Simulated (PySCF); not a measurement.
# Run report: CH₄FSi, geometry relaxation (part 1 of 2)

- system: CH₄FSi, multiplicity 2
- method: HF/6-31G*, UHF (PySCF 2.14.0)

The geometry comes from this level: GFN2-xTB symmetrised.

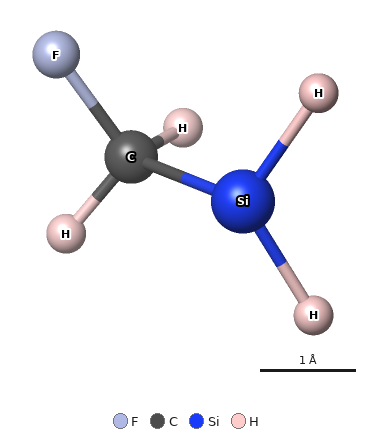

Figure 1. The input geometry (ball-and-stick view, seen at a tilt).

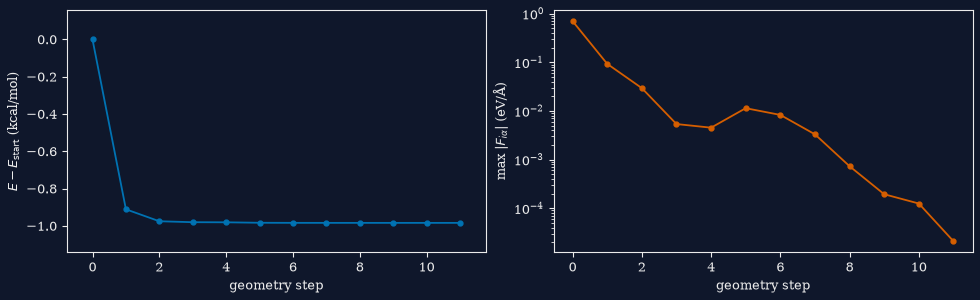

Figure 2. Progress of the relaxation, step by step (steps are counted from 0).

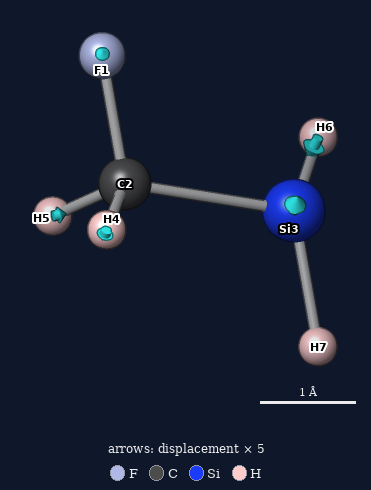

Figure 3. The starting structure with the displacements as teal arrows, magnified 5 times (ball-and-stick view, seen at a tilt). The two geometries are laid on each other by the best rigid fit. The atom that moves furthest after the best rigid fit is H6 (0.062 Å). By element the largest moves are H 0.062 Å, Si 0.057 Å, F 0.026 Å, C 0.015 Å. Among the contacts that change: Si3–H7 1.457 → 1.480 Å, Si3–H6 1.455 → 1.476 Å, C2–H5 1.096 → 1.085 Å, C2–H4 1.094 → 1.084 Å. Among the angles that change: H6–Si3–H7 116.0° → 110.4°. After 11 geometry steps the energy has fallen by 0.98 kcal/mol. The largest force component goes from 0.7 to under 0.0001 eV/Å. (Atoms are counted from 1 in the order of the input.)

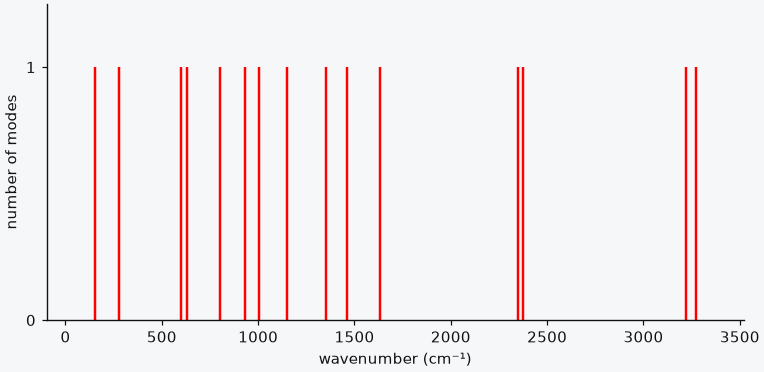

Figure 4. Harmonic vibrational wavenumbers from the force constants; neighbouring modes closer than 14 cm⁻¹ are counted in one stick. 15 modes from 152 to 3271 cm⁻¹, none imaginary.

The input that produced these results follows, with the program's output.

The input (job.py):
```python
import numpy
from pyscf import gto, scf, symm
from pyscf.hessian import thermo
from pyscf.geomopt.geometric_solver import kernel as optimise

system = gto.M(
    atom='''
F     -2.917318     0.034329    -0.431827
C     -0.553913    -0.353651    -1.470534
Si     2.019044     0.099468     1.032919
H     -0.574473    -2.257607    -2.275085
H     -0.384291     1.005780    -3.022906
H      1.819886     2.559740     2.243742
H      4.467978    -0.512407    -0.064880
''',
    max_memory=1860,
    basis='6-31g*',
    unit='bohr',
    verbose=3,
    spin=1,
)

hf = scf.UHF(system)
hf.conv_tol = 1e-10
converged, mol_eq = optimise(hf, maxsteps=60, convergence_set='GAU_TIGHT')
print('converged:', converged)
print(mol_eq.tostring())

hf.reset(mol_eq)
system = mol_eq
hf.kernel()
if not hf.converged:
    hf = hf.newton().run(hf.mo_coeff, hf.mo_occ)
energy = hf.e_tot
print(f'total energy: {energy:.8f} hartree')
hess = hf.Hessian().kernel()
modes = thermo.harmonic_analysis(system, hess)
print('frequencies (1/cm)', numpy.round(modes['freq_wavenumber'], 1))
symm.geom.TOLERANCE = 1e-3  # for the symmetry number
th = thermo.thermo(hf, modes['freq_au'], 298.15, 101325)
thermo.dump_thermo(system, th)
```

Run as:
```bash
OMP_NUM_THREADS=1 python job.py
```

Log:
```
#|     Arguments passed to driver run_optimizer():      |#
convergence_set           GAU_TIGHT
customengine              <pyscf.geomopt.geometric_solver.PySCFEngine object>
maxiter                   60
----------------------------------------------------------
Custom engine selected.
Bonds will be generated from interatomic distances less than 1.20 times sum of covalent radii
21 internal coordinates being used (instead of 21 Cartesians)
Internal coordinate system (atoms numbered from 1):
Distance 1-2
Distance 2-3
Distance 2-4
Distance 2-5
Distance 3-6
Distance 3-7
Angle 1-2-3
Angle 1-2-4
Angle 1-2-5
Angle 3-2-4
Angle 3-2-5
Angle 4-2-5
Angle 2-3-6
Angle 2-3-7
Angle 6-3-7
Dihedral 1-2-3-6
Dihedral 1-2-3-7
Dihedral 4-2-3-6
Dihedral 4-2-3-7
Dihedral 5-2-3-6
Dihedral 5-2-3-7
Translation-X 1-7
Translation-Y 1-7
Translation-Z 1-7
Rotation-A 1-7
Rotation-B 1-7
Rotation-C 1-7
<class 'geometric.internal.Distance'> : 6
<class 'geometric.internal.Angle'> : 9
<class 'geometric.internal.Dihedral'> : 6
<class 'geometric.internal.TranslationX'> : 1
<class 'geometric.internal.TranslationY'> : 1
<class 'geometric.internal.TranslationZ'> : 1
<class 'geometric.internal.RotationA'> : 1
<class 'geometric.internal.RotationB'> : 1
<class 'geometric.internal.RotationC'> : 1
> ===== Optimization Info: ====
> Job type: Energy minimization
> Maximum number of optimization cycles: 60
> Initial / maximum trust radius (Angstrom): 0.100 / 0.300
> Convergence Criteria:
> Will converge when all 5 criteria are reached:
>  |Delta-E| < 1.00e-06
>  RMS-Grad  < 1.00e-05
>  Max-Grad  < 1.50e-05
>  RMS-Disp  < 4.00e-05
>  Max-Disp  < 6.00e-05
> === End Optimization Info ===

Geometry optimization cycle 1
Cartesian coordinates (Angstrom)
 Atom        New coordinates             dX        dY        dZ
   F  -1.543778   0.018166  -0.228513    0.000000  0.000000  0.000000
   C  -0.293118  -0.187144  -0.778173    0.000000  0.000000  0.000000
  Si   1.068432   0.052636   0.546597   -0.000000  0.000000  0.000000
   H  -0.303998  -1.194674  -1.203923    0.000000  0.000000  0.000000
   H  -0.203358   0.532236  -1.599653    0.000000  0.000000  0.000000
   H   0.963042   1.354556   1.187337    0.000000  0.000000  0.000000
   H   2.364352  -0.271154  -0.034333    0.000000  0.000000  0.000000

WARN: HOMO -0.107114407022945 >= LUMO -0.107114407022945

converged SCF energy = -428.481056557705  <S^2> = 0.75407797  2S+1 = 2.0040738
--------------- UHF_Scanner gradients ---------------
         x                y                z
0 F    -0.0005964984    -0.0007268494    -0.0039840006
1 C     0.0056123123    -0.0009967922     0.0101498588
2 Si     0.0132508331     0.0136655932    -0.0028434629
3 H    -0.0045567961    -0.0070754283    -0.0021857806
4 H    -0.0024819382     0.0063714762    -0.0041537006
5 H    -0.0027730650    -0.0085604941    -0.0004894627
6 H    -0.0084548476    -0.0026775053     0.0035065486
----------------------------------------------
cycle 1: E = -428.481056558  dE = -428.481  norm(grad) = 0.028887
Step    0 : Gradient = 1.092e-02/1.925e-02 (rms/max) Energy = -428.4810565577
Hessian Eigenvalues: 2.30000e-02 4.79985e-02 5.00000e-02 ... 3.41706e-01 3.43720e-01 4.88365e-01

Geometry optimization cycle 2
Cartesian coordinates (Angstrom)
 Atom        New coordinates             dX        dY        dZ
   F  -1.548375   0.023344  -0.215307   -0.004597  0.005178  0.013206
   C  -0.301739  -0.186949  -0.775269   -0.008621  0.000195  0.002904
  Si   1.040866   0.011830   0.567937   -0.027567 -0.040806  0.021340
   H  -0.285501  -1.178995  -1.207983    0.018497  0.015679 -0.004060
   H  -0.174366   0.525422  -1.583194    0.028992 -0.006814  0.016459
   H   0.963204   1.363331   1.156733    0.000161  0.008775 -0.030604
   H   2.357486  -0.253361  -0.053577   -0.006866  0.017793 -0.019244
converged SCF energy = -428.482507737045  <S^2> = 0.75339666  2S+1 = 2.0033938
--------------- UHF_Scanner gradients ---------------
         x                y                z
0 F    -0.0015794486     0.0005906816     0.0016834766
1 C     0.0010558396     0.0001204452    -0.0013470145
2 Si     0.0013349432     0.0001643224     0.0006833117
3 H     0.0011655283     0.0008694284     0.0003312456
4 H     0.0003670735    -0.0006156816    -0.0004123054
5 H    -0.0018085942     0.0001055380     0.0000344512
6 H    -0.0005353418    -0.0012347340    -0.0009731651
----------------------------------------------
cycle 2: E = -428.482507737  dE = -0.00145118  norm(grad) = 0.00445498
Step    1 : Displace = 3.093e-02/5.367e-02 (rms/max) Trust = 1.000e-01 (=) Grad = 1.684e-03/2.383e-03 (rms/max) E (change) = -428.4825077370 (-1.451e-03) Quality = 0.989
Hessian Eigenvalues: 2.29849e-02 4.40988e-02 5.00000e-02 ... 3.41334e-01 3.50441e-01 4.92931e-01

Geometry optimization cycle 3
Cartesian coordinates (Angstrom)
 Atom        New coordinates             dX        dY        dZ
   F  -1.552403   0.019084  -0.222821   -0.004028 -0.004260 -0.007514
   C  -0.305627  -0.190107  -0.777280   -0.003888 -0.003158 -0.002011
  Si   1.038576   0.011239   0.567390   -0.002290 -0.000591 -0.000547
   H  -0.295243  -1.181684  -1.213009   -0.009741 -0.002689 -0.005026
   H  -0.178859   0.525657  -1.581538   -0.004493  0.000235  0.001656
   H   0.980947   1.363596   1.158256    0.017744  0.000265  0.001523
   H   2.364183  -0.243163  -0.041659    0.006696  0.010198  0.011918
converged SCF energy = -428.482609929196  <S^2> = 0.75340179  2S+1 = 2.0033989
--------------- UHF_Scanner gradients ---------------
         x                y                z
0 F    -0.0002098947     0.0000753093     0.0001056401
1 C     0.0004889480     0.0002491870    -0.0005732421
2 Si     0.0001344933    -0.0000559402     0.0002623774
3 H    -0.0000693439     0.0002956875     0.0000905699
4 H    -0.0001663931    -0.0005138185     0.0002436630
5 H    -0.0004716894     0.0003251190     0.0002723491
6 H     0.0002938797    -0.0003755441    -0.0004013573
----------------------------------------------
cycle 3: E = -428.482609929  dE = -0.000102192  norm(grad) = 0.00142235
Step    2 : Displace = 1.124e-02/1.785e-02 (rms/max) Trust = 1.414e-01 (+) Grad = 5.376e-04/7.936e-04 (rms/max) E (change) = -428.4826099292 (-1.022e-04) Quality = 1.179
Hessian Eigenvalues: 2.26645e-02 4.05768e-02 5.00000e-02 ... 3.43307e-01 3.46429e-01 4.91594e-01

Geometry optimization cycle 4
Cartesian coordinates (Angstrom)
 Atom        New coordinates             dX        dY        dZ
   F  -1.554004   0.016898  -0.223554   -0.001602 -0.002186 -0.000733
   C  -0.307183  -0.190848  -0.777373   -0.001556 -0.000741 -0.000093
  Si   1.036773   0.010367   0.567412   -0.001803 -0.000872  0.000022
   H  -0.295416  -1.182267  -1.214597   -0.000173 -0.000583 -0.001588
   H  -0.178847   0.527700  -1.580037    0.000012  0.002043  0.001501
   H   0.986841   1.363158   1.155156    0.005894 -0.000438 -0.003100
   H   2.363411  -0.240386  -0.037669   -0.000772  0.002777  0.003990
converged SCF energy = -428.482617965631  <S^2> = 0.75339405  2S+1 = 2.0033912
--------------- UHF_Scanner gradients ---------------
         x                y                z
0 F    -0.0000438775     0.0000579063     0.0000647151
1 C     0.0000323256     0.0000423522    -0.0000498391
2 Si     0.0000368299    -0.0000412818    -0.0000190979
3 H    -0.0000288537    -0.0000941121     0.0000367807
4 H     0.0000521242     0.0000106079    -0.0000543661
5 H    -0.0000116271    -0.0000800999    -0.0000005973
6 H    -0.0000369214     0.0001046275     0.0000224048
----------------------------------------------
cycle 4: E = -428.482617966  dE = -8.03643e-06  norm(grad) = 0.00023325
Step    3 : Displace = 3.644e-03/6.692e-03 (rms/max) Trust = 2.000e-01 (+) Grad = 8.816e-05/1.132e-04 (rms/max) E (change) = -428.4826179656 (-8.036e-06) Quality = 0.988
Hessian Eigenvalues: 1.94679e-02 4.35259e-02 5.00000e-02 ... 3.45089e-01 3.51922e-01 4.89960e-01

Geometry optimization cycle 5
Cartesian coordinates (Angstrom)
 Atom        New coordinates             dX        dY        dZ
   F  -1.554465   0.015370  -0.223738   -0.000460 -0.001528 -0.000184
   C  -0.307337  -0.190743  -0.777222   -0.000154  0.000105  0.000150
  Si   1.036552   0.010782   0.567602   -0.000221  0.000415  0.000190
   H  -0.294592  -1.181667  -1.215341    0.000824  0.000600 -0.000744
   H  -0.179597   0.528495  -1.579322   -0.000750  0.000795  0.000715
   H   0.987820   1.364235   1.154258    0.000978  0.001076 -0.000898
   H   2.363193  -0.241850  -0.036898   -0.000218 -0.001464  0.000771
converged SCF energy = -428.482618864781  <S^2> = 0.7533966  2S+1 = 2.0033937
--------------- UHF_Scanner gradients ---------------
         x                y                z
0 F     0.0000036811     0.0000415798     0.0000037506
1 C     0.0000013509    -0.0000022843    -0.0000016417
2 Si     0.0000204711    -0.0000519963    -0.0000501293
3 H    -0.0000504301    -0.0000271459     0.0000369525
4 H     0.0000330914    -0.0000121703    -0.0000344646
5 H    -0.0000086022    -0.0000361136     0.0000267018
6 H     0.0000004378     0.0000881306     0.0000188307
----------------------------------------------
cycle 5: E = -428.482618865  dE = -8.99151e-07  norm(grad) = 0.000157135
Step    4 : Displace = 1.304e-03/1.715e-03 (rms/max) Trust = 2.828e-01 (+) Grad = 5.939e-05/9.012e-05 (rms/max) E (change) = -428.4826188648 (-8.992e-07) Quality = 1.833
Hessian Eigenvalues: 2.48724e-03 4.18421e-02 5.00000e-02 ... 3.44920e-01 3.78063e-01 5.30045e-01

Geometry optimization cycle 6
Cartesian coordinates (Angstrom)
 Atom        New coordinates             dX        dY        dZ
   F  -1.557665   0.003279  -0.224192   -0.003201 -0.012091 -0.000454
   C  -0.308236  -0.189525  -0.776172   -0.000899  0.001218  0.001050
  Si   1.034404   0.013807   0.569602   -0.002148  0.003024  0.001999
   H  -0.286922  -1.177187  -1.220954    0.007670  0.004480 -0.005613
   H  -0.185029   0.535557  -1.573643   -0.005432  0.007062  0.005679
   H   0.995017   1.372383   1.145990    0.007197  0.008148 -0.008268
   H   2.360005  -0.253691  -0.031291   -0.003188 -0.011841  0.005607
converged SCF energy = -428.482622850547  <S^2> = 0.75341015  2S+1 = 2.0034072
--------------- UHF_Scanner gradients ---------------
         x                y                z
0 F     0.0002051854    -0.0000384394    -0.0001993645
1 C    -0.0001891977    -0.0000627357     0.0002216401
2 Si    -0.0000043774    -0.0000497751    -0.0000874876
3 H    -0.0000765941     0.0001191770    -0.0000049689
4 H    -0.0000028151    -0.0000565757     0.0000145797
5 H    -0.0000086928     0.0000868772     0.0000715950
6 H     0.0000764917     0.0000014716    -0.0000159937
----------------------------------------------
cycle 6: E = -428.482622851  dE = -3.98577e-06  norm(grad) = 0.000474031
Step    5 : Displace = 1.048e-02/1.371e-02 (rms/max) Trust = 3.000e-01 (+) Grad = 1.792e-04/2.981e-04 (rms/max) E (change) = -428.4826228505 (-3.986e-06) Quality = 1.198
Hessian Eigenvalues: 1.83308e-03 4.18541e-02 5.00000e-02 ... 3.44910e-01 3.81129e-01 5.54572e-01

Geometry optimization cycle 7
Cartesian coordinates (Angstrom)
 Atom        New coordinates             dX        dY        dZ
   F  -1.558593  -0.000853  -0.223814   -0.000928 -0.004132  0.000378
   C  -0.308431  -0.188959  -0.776079   -0.000195  0.000566  0.000093
  Si   1.033510   0.014818   0.570287   -0.000894  0.001012  0.000686
   H  -0.283896  -1.175751  -1.222813    0.003026  0.001436 -0.001859
   H  -0.187065   0.538258  -1.571921   -0.002036  0.002701  0.001722
   H   0.997425   1.375003   1.142802    0.002408  0.002620 -0.003188
   H   2.358624  -0.257894  -0.029122   -0.001382 -0.004203  0.002169
converged SCF energy = -428.482623522286  <S^2> = 0.753414  2S+1 = 2.0034111
--------------- UHF_Scanner gradients ---------------
         x                y                z
0 F     0.0001249122    -0.0000250743    -0.0001228430
1 C    -0.0001612789    -0.0000368770     0.0001579859
2 Si     0.0000125724    -0.0000111325    -0.0000479145
3 H    -0.0000223517     0.0000603098    -0.0000140280
4 H     0.0000163892    -0.0000225605     0.0000055586
5 H    -0.0000067171     0.0000458464     0.0000359590
6 H     0.0000364739    -0.0000105119    -0.0000147179
----------------------------------------------
cycle 7: E = -428.482623522  dE = -6.71739e-07  norm(grad) = 0.000310596
Step    6 : Displace = 3.721e-03/4.928e-03 (rms/max) Trust = 3.000e-01 (=) Grad = 1.174e-04/2.288e-04 (rms/max) E (change) = -428.4826235223 (-6.717e-07) Quality = 1.329
Hessian Eigenvalues: 1.70327e-03 4.18957e-02 5.00000e-02 ... 3.44873e-01 3.74047e-01 4.74228e-01
```

Run time: the PySCF run behind this (7 atoms in its input) needed 43 s (wall time) on one thread of Arm Neoverse V1. The host was shared with other jobs, which can slow a run.
